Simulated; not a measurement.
Molecular dynamics of AlH2ClF (part 1 of 4)

System: AlH2ClF, multiplicity 2.
Method: UKS B3LYP-D4/def2-SVP.

It belongs to a series of runs on one base structure; here: dynamics from the highest image of the converged band. Figures and captions count atoms from 1; the log counts them from 0 in places.

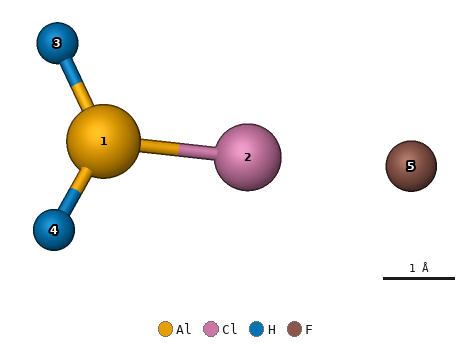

*The structure as given in the input (ball-and-stick view, seen at a tilt; atoms are numbered from 1 in the order of the input). Sticks mark near contacts.*

Bond lengths as drawn: Al–Cl 2.13 Å and Al–H 1.57 Å.

The input
```yaml
crystal:
  periodic: [false, false, false]
  atoms:
    - { symbol: Al, position_ang: [0.139548, 0.080115, 0.002375] }
    - { symbol: Cl, position_ang: [-0.188424, -0.102243, 2.095215] }
    - { symbol: H, position_ang: [1.508078, 0.702457, -0.460306] }
    - { symbol: H, position_ang: [-1.022688, -0.428413, -0.92771] }
    - { symbol: F, position_ang: [-0.436515, -0.251915, 4.490426] }
magnetization:
  spin_polarized: true
  initial_magnetization: 1
basis:
  gaussian: { orbitals: def2-SVP }
hamiltonian:
  xc: b3lyp
  dispersion: d4
md:
  timestep: 0.5
  n_steps: 200
  ensemble: nve
  temperature: 100.0
  initial_velocities: maxwell_boltzmann
  seed: 4907
```

Run on 1 thread of Intel Xeon (Granite Rapids), 32 GiB of memory available, shared host.

Launch command:
```bash
dft run input.yaml --threads 1 --pin off --max-ram 2048MiB --backend cpu --events-out ev --progress --plain --runs-dir out
```

What the program printed
```
Engine: dft, x86_64-unknown-linux-gnu
Functional definition: B3LYP
  parameter a0 = 0.2
  parameter ax = 0.72
  parameter ac = 0.81
  exchange = (1 - a0 - ax)*slater_x + ax*b88_x + a0*exact_x
  correlation = (1 - ac)*vwn_rpa_c + ac*lyp_c
588 factors; integrals over basis functions are off by at most 3.6e-4 eV
mean field evaluation 1: about -21850.9482 eV, gradient 3.6e1 eV
mean field evaluation 2: about -21511.4232 eV, gradient 1.2e2 eV
mean field evaluation 4: about -21851.7723 eV, gradient 3.1e1 eV
mean field evaluation 8: about -21859.9519 eV, gradient 3.3e0 eV
mean field evaluation 16: about -21860.0225 eV, gradient 2.7e-3 eV
mean field evaluation 32: about -21859.9302 eV, gradient 6.0e-1 eV
mean field -21860.02254744 eV, -803.3410113629 hartree, gradient 1.0e-5 eV, S^2 0.751690; 4 other end points of the search recorded, 0 dependent functions left out
the calculation of the forces begins
reference -21860.02275801 eV, -803.3410191012 hartree; 21, 20 occupied and 39, 40 virtual orbitals, 588 factors
md step     0: t =     0.00 fs  T =   100.0 K  F+E_penalty+E_count = -21860.13043362 eV  E_kin = 0.038778 eV  conserved = -21860.09165562 eV  (96 SCF iters)
these checks for a lower state are left out or cut short: starts, cluster_reference, orbital_swaps, neighbouring_geometries, increment
588 factors; integrals over basis functions are off by at most 3.6e-4 eV
mean field -21860.02224063 eV, -803.3410000879 hartree, gradient 1.1e-5 eV, S^2 0.751694; 0 other end points of the search recorded, 0 dependent functions left out
the calculation of the forces begins
reference -21860.02245120 eV, -803.3410078263 hartree; 21, 20 occupied and 39, 40 virtual orbitals, 588 factors
md step     1: t =     0.50 fs  T =    99.3 K  F+E_penalty+E_count = -21860.13017222 eV  E_kin = 0.038519 eV  conserved = -21860.09165352 eV  (48 SCF iters)
[... from here on the SCF iterations and repeated set-up lines of each step are left out, up to the last step ...]
md step     2: t =     1.00 fs  T =    97.2 K  F+E_penalty+E_count = -21860.12935017 eV  E_kin = 0.037703 eV  conserved = -21860.09164754 eV  (85 SCF iters)
md step     3: t =     1.50 fs  T =    93.9 K  F+E_penalty+E_count = -21860.12806131 eV  E_kin = 0.036423 eV  conserved = -21860.09163836 eV  (48 SCF iters)
md step     4: t =     2.00 fs  T =    89.8 K  F+E_penalty+E_count = -21860.12645094 eV  E_kin = 0.034824 eV  conserved = -21860.09162735 eV  (48 SCF iters)
md step     5: t =     2.50 fs  T =    85.3 K  F+E_penalty+E_count = -21860.12469597 eV  E_kin = 0.033080 eV  conserved = -21860.09161588 eV  (48 SCF iters)
md step     6: t =     3.00 fs  T =    80.9 K  F+E_penalty+E_count = -21860.12298025 eV  E_kin = 0.031375 eV  conserved = -21860.09160547 eV  (48 SCF iters)
md step     7: t =     3.50 fs  T =    77.0 K  F+E_penalty+E_count = -21860.12146797 eV  E_kin = 0.029870 eV  conserved = -21860.09159787 eV  (49 SCF iters)
md step     8: t =     4.00 fs  T =    74.0 K  F+E_penalty+E_count = -21860.12027877 eV  E_kin = 0.028685 eV  conserved = -21860.09159419 eV  (82 SCF iters)
md step     9: t =     4.50 fs  T =    71.9 K  F+E_penalty+E_count = -21860.11947046 eV  E_kin = 0.027876 eV  conserved = -21860.09159492 eV  (83 SCF iters)
md step    10: t =     5.00 fs  T =    70.7 K  F+E_penalty+E_count = -21860.11903165 eV  E_kin = 0.027432 eV  conserved = -21860.09159978 eV  (83 SCF iters)
md step    11: t =     5.50 fs  T =    70.3 K  F+E_penalty+E_count = -21860.11888590 eV  E_kin = 0.027278 eV  conserved = -21860.09160783 eV  (83 SCF iters)
md step    12: t =     6.00 fs  T =    70.4 K  F+E_penalty+E_count = -21860.11890610 eV  E_kin = 0.027289 eV  conserved = -21860.09161743 eV  (83 SCF iters)
md step    13: t =     6.50 fs  T =    70.4 K  F+E_penalty+E_count = -21860.11893761 eV  E_kin = 0.027310 eV  conserved = -21860.09162712 eV  (82 SCF iters)
md step    14: t =     7.00 fs  T =    70.1 K  F+E_penalty+E_count = -21860.11882387 eV  E_kin = 0.027188 eV  conserved = -21860.09163550 eV  (82 SCF iters)
md step    15: t =     7.50 fs  T =    69.1 K  F+E_penalty+E_count = -21860.11843113 eV  E_kin = 0.026790 eV  conserved = -21860.09164099 eV  (83 SCF iters)
md step    16: t =     8.00 fs  T =    67.1 K  F+E_penalty+E_count = -21860.11767006 eV  E_kin = 0.026027 eV  conserved = -21860.09164313 eV  (82 SCF iters)
md step    17: t =     8.50 fs  T =    64.1 K  F+E_penalty+E_count = -21860.11650715 eV  E_kin = 0.024866 eV  conserved = -21860.09164130 eV  (82 SCF iters)
md step    18: t =     9.00 fs  T =    60.2 K  F+E_penalty+E_count = -21860.11496991 eV  E_kin = 0.023334 eV  conserved = -21860.09163595 eV  (83 SCF iters)
md step    19: t =     9.50 fs  T =    55.5 K  F+E_penalty+E_count = -21860.11314151 eV  E_kin = 0.021514 eV  conserved = -21860.09162786 eV  (83 SCF iters)
md step    20: t =    10.00 fs  T =    50.4 K  F+E_penalty+E_count = -21860.11114900 eV  E_kin = 0.019531 eV  conserved = -21860.09161809 eV  (81 SCF iters)
md step    21: t =    10.50 fs  T =    45.2 K  F+E_penalty+E_count = -21860.10914643 eV  E_kin = 0.017539 eV  conserved = -21860.09160788 eV  (79 SCF iters)
md step    22: t =    11.00 fs  T =    40.5 K  F+E_penalty+E_count = -21860.10729544 eV  E_kin = 0.015697 eV  conserved = -21860.09159843 eV  (81 SCF iters)
md step    23: t =    11.50 fs  T =    36.5 K  F+E_penalty+E_count = -21860.10574583 eV  E_kin = 0.014155 eV  conserved = -21860.09159084 eV  (49 SCF iters)
md step    24: t =    12.00 fs  T =    33.6 K  F+E_penalty+E_count = -21860.10461823 eV  E_kin = 0.013032 eV  conserved = -21860.09158597 eV  (45 SCF iters)
md step    25: t =    12.50 fs  T =    32.0 K  F+E_penalty+E_count = -21860.10399051 eV  E_kin = 0.012406 eV  conserved = -21860.09158430 eV  (43 SCF iters)
md step    26: t =    13.00 fs  T =    31.7 K  F+E_penalty+E_count = -21860.10388938 eV  E_kin = 0.012303 eV  conserved = -21860.09158602 eV  (43 SCF iters)
md step    27: t =    13.50 fs  T =    32.7 K  F+E_penalty+E_count = -21860.10428749 eV  E_kin = 0.012697 eV  conserved = -21860.09159094 eV  (96 SCF iters)
md step    28: t =    14.00 fs  T =    34.8 K  F+E_penalty+E_count = -21860.10510666 eV  E_kin = 0.013508 eV  conserved = -21860.09159852 eV  (41 SCF iters)
md step    29: t =    14.50 fs  T =    37.7 K  F+E_penalty+E_count = -21860.10622680 eV  E_kin = 0.014619 eV  conserved = -21860.09160800 eV  (43 SCF iters)
md step    30: t =    15.00 fs  T =    41.0 K  F+E_penalty+E_count = -21860.10749933 eV  E_kin = 0.015881 eV  conserved = -21860.09161806 eV  (45 SCF iters)
md step    31: t =    15.50 fs  T =    44.2 K  F+E_penalty+E_count = -21860.10876549 eV  E_kin = 0.017138 eV  conserved = -21860.09162758 eV  (46 SCF iters)
md step    32: t =    16.00 fs  T =    47.0 K  F+E_penalty+E_count = -21860.10987545 eV  E_kin = 0.018240 eV  conserved = -21860.09163534 eV  (44 SCF iters)
md step    33: t =    16.50 fs  T =    49.2 K  F+E_penalty+E_count = -21860.11070794 eV  E_kin = 0.019068 eV  conserved = -21860.09164027 eV  (45 SCF iters)
md step    34: t =    17.00 fs  T =    50.4 K  F+E_penalty+E_count = -21860.11118705 eV  E_kin = 0.019545 eV  conserved = -21860.09164160 eV  (45 SCF iters)
md step    35: t =    17.50 fs  T =    50.7 K  F+E_penalty+E_count = -21860.11129369 eV  E_kin = 0.019655 eV  conserved = -21860.09163889 eV  (45 SCF iters)
md step    36: t =    18.00 fs  T =    50.1 K  F+E_penalty+E_count = -21860.11107062 eV  E_kin = 0.019438 eV  conserved = -21860.09163274 eV  (45 SCF iters)
md step    37: t =    18.50 fs  T =    49.0 K  F+E_penalty+E_count = -21860.11061712 eV  E_kin = 0.018993 eV  conserved = -21860.09162400 eV  (44 SCF iters)
md step    38: t =    19.00 fs  T =    47.6 K  F+E_penalty+E_count = -21860.11007546 eV  E_kin = 0.018462 eV  conserved = -21860.09161361 eV  (44 SCF iters)
md step    39: t =    19.50 fs  T =    46.4 K  F+E_penalty+E_count = -21860.10961110 eV  E_kin = 0.018008 eV  conserved = -21860.09160348 eV  (44 SCF iters)
md step    40: t =    20.00 fs  T =    45.9 K  F+E_penalty+E_count = -21860.10938588 eV  E_kin = 0.017791 eV  conserved = -21860.09159510 eV  (44 SCF iters)
md step    41: t =    20.50 fs  T =    46.3 K  F+E_penalty+E_count = -21860.10953251 eV  E_kin = 0.017943 eV  conserved = -21860.09158998 eV  (44 SCF iters)
md step    42: t =    21.00 fs  T =    47.8 K  F+E_penalty+E_count = -21860.11013183 eV  E_kin = 0.018543 eV  conserved = -21860.09158904 eV  (44 SCF iters)
md step    43: t =    21.50 fs  T =    50.6 K  F+E_penalty+E_count = -21860.11119851 eV  E_kin = 0.019606 eV  conserved = -21860.09159254 eV  (45 SCF iters)
md step    44: t =    22.00 fs  T =    54.4 K  F+E_penalty+E_count = -21860.11267737 eV  E_kin = 0.021077 eV  conserved = -21860.09159996 eV  (44 SCF iters)
md step    45: t =    22.50 fs  T =    58.9 K  F+E_penalty+E_count = -21860.11445109 eV  E_kin = 0.022841 eV  conserved = -21860.09161019 eV  (80 SCF iters)
md step    46: t =    23.00 fs  T =    63.8 K  F+E_penalty+E_count = -21860.11635776 eV  E_kin = 0.024736 eV  conserved = -21860.09162150 eV  (80 SCF iters)
md step    47: t =    23.50 fs  T =    68.6 K  F+E_penalty+E_count = -21860.11821579 eV  E_kin = 0.026583 eV  conserved = -21860.09163231 eV  (44 SCF iters)
md step    48: t =    24.00 fs  T =    72.7 K  F+E_penalty+E_count = -21860.11985045 eV  E_kin = 0.028209 eV  conserved = -21860.09164131 eV  (47 SCF iters)
md step    49: t =    24.50 fs  T =    76.0 K  F+E_penalty+E_count = -21860.12111820 eV  E_kin = 0.029471 eV  conserved = -21860.09164717 eV  (45 SCF iters)
md step    50: t =    25.00 fs  T =    78.1 K  F+E_penalty+E_count = -21860.12192596 eV  E_kin = 0.030277 eV  conserved = -21860.09164915 eV  (44 SCF iters)
md step    51: t =    25.50 fs  T =    78.9 K  F+E_penalty+E_count = -21860.12224174 eV  E_kin = 0.030595 eV  conserved = -21860.09164700 eV  (44 SCF iters)
md step    52: t =    26.00 fs  T =    78.5 K  F+E_penalty+E_count = -21860.12209679 eV  E_kin = 0.030455 eV  conserved = -21860.09164144 eV  (45 SCF iters)
md step    53: t =    26.50 fs  T =    77.2 K  F+E_penalty+E_count = -21860.12157794 eV  E_kin = 0.029945 eV  conserved = -21860.09163323 eV  (45 SCF iters)
md step    54: t =    27.00 fs  T =    75.3 K  F+E_penalty+E_count = -21860.12081453 eV  E_kin = 0.029191 eV  conserved = -21860.09162354 eV  (45 SCF iters)
md step    55: t =    27.50 fs  T =    73.1 K  F+E_penalty+E_count = -21860.11996024 eV  E_kin = 0.028347 eV  conserved = -21860.09161358 eV  (45 SCF iters)
md step    56: t =    28.00 fs  T =    71.1 K  F+E_penalty+E_count = -21860.11917315 eV  E_kin = 0.027569 eV  conserved = -21860.09160459 eV  (46 SCF iters)
md step    57: t =    28.50 fs  T =    69.6 K  F+E_penalty+E_count = -21860.11859633 eV  E_kin = 0.026999 eV  conserved = -21860.09159762 eV  (83 SCF iters)
md step    58: t =    29.00 fs  T =    69.0 K  F+E_penalty+E_count = -21860.11834093 eV  E_kin = 0.026747 eV  conserved = -21860.09159345 eV  (81 SCF iters)
md step    59: t =    29.50 fs  T =    69.3 K  F+E_penalty+E_count = -21860.11847343 eV  E_kin = 0.026881 eV  conserved = -21860.09159255 eV  (81 SCF iters)
md step    60: t =    30.00 fs  T =    70.7 K  F+E_penalty+E_count = -21860.11900824 eV  E_kin = 0.027413 eV  conserved = -21860.09159501 eV  (79 SCF iters)
md step    61: t =    30.50 fs  T =    73.0 K  F+E_penalty+E_count = -21860.11990598 eV  E_kin = 0.028305 eV  conserved = -21860.09160055 eV  (81 SCF iters)
md step    62: t =    31.00 fs  T =    76.0 K  F+E_penalty+E_count = -21860.12107805 eV  E_kin = 0.029469 eV  conserved = -21860.09160860 eV  (80 SCF iters)
md step    63: t =    31.50 fs  T =    79.4 K  F+E_penalty+E_count = -21860.12239641 eV  E_kin = 0.030778 eV  conserved = -21860.09161820 eV  (99 SCF iters)
md step    64: t =    32.00 fs  T =    82.7 K  F+E_penalty+E_count = -21860.12370862 eV  E_kin = 0.032080 eV  conserved = -21860.09162821 eV  (82 SCF iters)
md step    65: t =    32.50 fs  T =    85.7 K  F+E_penalty+E_count = -21860.12485616 eV  E_kin = 0.033219 eV  conserved = -21860.09163738 eV  (83 SCF iters)
md step    66: t =    33.00 fs  T =    87.8 K  F+E_penalty+E_count = -21860.12569451 eV  E_kin = 0.034050 eV  conserved = -21860.09164447 eV  (45 SCF iters)
md step    67: t =    33.50 fs  T =    88.9 K  F+E_penalty+E_count = -21860.12611249 eV  E_kin = 0.034464 eV  conserved = -21860.09164842 eV  (45 SCF iters)
md step    68: t =    34.00 fs  T =    88.7 K  F+E_penalty+E_count = -21860.12604874 eV  E_kin = 0.034400 eV  conserved = -21860.09164861 eV  (44 SCF iters)
md step    69: t =    34.50 fs  T =    87.3 K  F+E_penalty+E_count = -21860.12550214 eV  E_kin = 0.033857 eV  conserved = -21860.09164484 eV  (45 SCF iters)
md step    70: t =    35.00 fs  T =    84.8 K  F+E_penalty+E_count = -21860.12453453 eV  E_kin = 0.032897 eV  conserved = -21860.09163737 eV  (82 SCF iters)
md step    71: t =    35.50 fs  T =    81.6 K  F+E_penalty+E_count = -21860.12326513 eV  E_kin = 0.031638 eV  conserved = -21860.09162750 eV  (83 SCF iters)
md step    72: t =    36.00 fs  T =    78.0 K  F+E_penalty+E_count = -21860.12185394 eV  E_kin = 0.030238 eV  conserved = -21860.09161620 eV  (79 SCF iters)
md step    73: t =    36.50 fs  T =    74.5 K  F+E_penalty+E_count = -21860.12048107 eV  E_kin = 0.028875 eV  conserved = -21860.09160565 eV  (82 SCF iters)
md step    74: t =    37.00 fs  T =    71.5 K  F+E_penalty+E_count = -21860.11931793 eV  E_kin = 0.027721 eV  conserved = -21860.09159693 eV  (80 SCF iters)
md step    75: t =    37.50 fs  T =    69.4 K  F+E_penalty+E_count = -21860.11850278 eV  E_kin = 0.026911 eV  conserved = -21860.09159174 eV  (81 SCF iters)
md step    76: t =    38.00 fs  T =    68.4 K  F+E_penalty+E_count = -21860.11811770 eV  E_kin = 0.026527 eV  conserved = -21860.09159092 eV  (81 SCF iters)
md step    77: t =    38.50 fs  T =    68.5 K  F+E_penalty+E_count = -21860.11817578 eV  E_kin = 0.026581 eV  conserved = -21860.09159459 eV  (79 SCF iters)
md step    78: t =    39.00 fs  T =    69.7 K  F+E_penalty+E_count = -21860.11861926 eV  E_kin = 0.027017 eV  conserved = -21860.09160211 eV  (81 SCF iters)
md step    79: t =    39.50 fs  T =    71.5 K  F+E_penalty+E_count = -21860.11932898 eV  E_kin = 0.027717 eV  conserved = -21860.09161207 eV  (80 SCF iters)
md step    80: t =    40.00 fs  T =    73.6 K  F+E_penalty+E_count = -21860.12014451 eV  E_kin = 0.028521 eV  conserved = -21860.09162324 eV  (81 SCF iters)
md step    81: t =    40.50 fs  T =    75.4 K  F+E_penalty+E_count = -21860.12088832 eV  E_kin = 0.029255 eV  conserved = -21860.09163348 eV  (80 SCF iters)
md step    82: t =    41.00 fs  T =    76.7 K  F+E_penalty+E_count = -21860.12139450 eV  E_kin = 0.029753 eV  conserved = -21860.09164166 eV  (82 SCF iters)
md step    83: t =    41.50 fs  T =    77.1 K  F+E_penalty+E_count = -21860.12153172 eV  E_kin = 0.029885 eV  conserved = -21860.09164644 eV  (83 SCF iters)
md step    84: t =    42.00 fs  T =    76.3 K  F+E_penalty+E_count = -21860.12122214 eV  E_kin = 0.029575 eV  conserved = -21860.09164738 eV  (82 SCF iters)
md step    85: t =    42.50 fs  T =    74.3 K  F+E_penalty+E_count = -21860.12045005 eV  E_kin = 0.028806 eV  conserved = -21860.09164428 eV  (82 SCF iters)
md step    86: t =    43.00 fs  T =    71.2 K  F+E_penalty+E_count = -21860.11926268 eV  E_kin = 0.027625 eV  conserved = -21860.09163776 eV  (82 SCF iters)
md step    87: t =    43.50 fs  T =    67.4 K  F+E_penalty+E_count = -21860.11776170 eV  E_kin = 0.026133 eV  conserved = -21860.09162877 eV  (82 SCF iters)
md step    88: t =    44.00 fs  T =    63.1 K  F+E_penalty+E_count = -21860.11608871 eV  E_kin = 0.024470 eV  conserved = -21860.09161860 eV  (82 SCF iters)
md step    89: t =    44.50 fs  T =    58.8 K  F+E_penalty+E_count = -21860.11440605 eV  E_kin = 0.022798 eV  conserved = -21860.09160828 eV  (80 SCF iters)
md step    90: t =    45.00 fs  T =    54.9 K  F+E_penalty+E_count = -21860.11287740 eV  E_kin = 0.021278 eV  conserved = -21860.09159914 eV  (100 SCF iters)
md step    91: t =    45.50 fs  T =    51.7 K  F+E_penalty+E_count = -21860.11164794 eV  E_kin = 0.020056 eV  conserved = -21860.09159220 eV  (47 SCF iters)
md step    92: t =    46.00 fs  T =    49.6 K  F+E_penalty+E_count = -21860.11082809 eV  E_kin = 0.019240 eV  conserved = -21860.09158820 eV  (45 SCF iters)
md step    93: t =    46.50 fs  T =    48.7 K  F+E_penalty+E_count = -21860.11048161 eV  E_kin = 0.018894 eV  conserved = -21860.09158754 eV  (44 SCF iters)
md step    94: t =    47.00 fs  T =    49.1 K  F+E_penalty+E_count = -21860.11061902 eV  E_kin = 0.019029 eV  conserved = -21860.09159026 eV  (43 SCF iters)
md step    95: t =    47.50 fs  T =    50.5 K  F+E_penalty+E_count = -21860.11119711 eV  E_kin = 0.019601 eV  conserved = -21860.09159602 eV  (79 SCF iters)
md step    96: t =    48.00 fs  T =    52.9 K  F+E_penalty+E_count = -21860.11212429 eV  E_kin = 0.020520 eV  conserved = -21860.09160414 eV  (80 SCF iters)
md step    97: t =    48.50 fs  T =    55.9 K  F+E_penalty+E_count = -21860.11327167 eV  E_kin = 0.021658 eV  conserved = -21860.09161364 eV  (80 SCF iters)
md step    98: t =    49.00 fs  T =    59.0 K  F+E_penalty+E_count = -21860.11448869 eV  E_kin = 0.022865 eV  conserved = -21860.09162335 eV  (81 SCF iters)
md step    99: t =    49.50 fs  T =    61.9 K  F+E_penalty+E_count = -21860.11562199 eV  E_kin = 0.023990 eV  conserved = -21860.09163213 eV  (83 SCF iters)
md step   100: t =    50.00 fs  T =    64.2 K  F+E_penalty+E_count = -21860.11653503 eV  E_kin = 0.024896 eV  conserved = -21860.09163854 eV  (86 SCF iters)
md step   101: t =    50.50 fs  T =    65.7 K  F+E_penalty+E_count = -21860.11712770 eV  E_kin = 0.025486 eV  conserved = -21860.09164175 eV  (82 SCF iters)
md step   102: t =    51.00 fs  T =    66.3 K  F+E_penalty+E_count = -21860.11735096 eV  E_kin = 0.025710 eV  conserved = -21860.09164108 eV  (84 SCF iters)
md step   103: t =    51.50 fs  T =    66.0 K  F+E_penalty+E_count = -21860.11721620 eV  E_kin = 0.025580 eV  conserved = -21860.09163654 eV  (83 SCF iters)
md step   104: t =    52.00 fs  T =    64.9 K  F+E_penalty+E_count = -21860.11679594 eV  E_kin = 0.025167 eV  conserved = -21860.09162871 eV  (82 SCF iters)
md step   105: t =    52.50 fs  T =    63.4 K  F+E_penalty+E_count = -21860.11621558 eV  E_kin = 0.024597 eV  conserved = -21860.09161879 eV  (82 SCF iters)
md step   106: t =    53.00 fs  T =    62.0 K  F+E_penalty+E_count = -21860.11563572 eV  E_kin = 0.024028 eV  conserved = -21860.09160786 eV  (82 SCF iters)
md step   107: t =    53.50 fs  T =    60.9 K  F+E_penalty+E_count = -21860.11522991 eV  E_kin = 0.023632 eV  conserved = -21860.09159806 eV  (80 SCF iters)
```

The B3LYP-D4/def2-SVP dynamics run behind this (5 atoms in its input) took 7.2 min of wall time on one thread of Intel Xeon 6975P-C (Granite Rapids). The machine was shared, and the program was a development build.
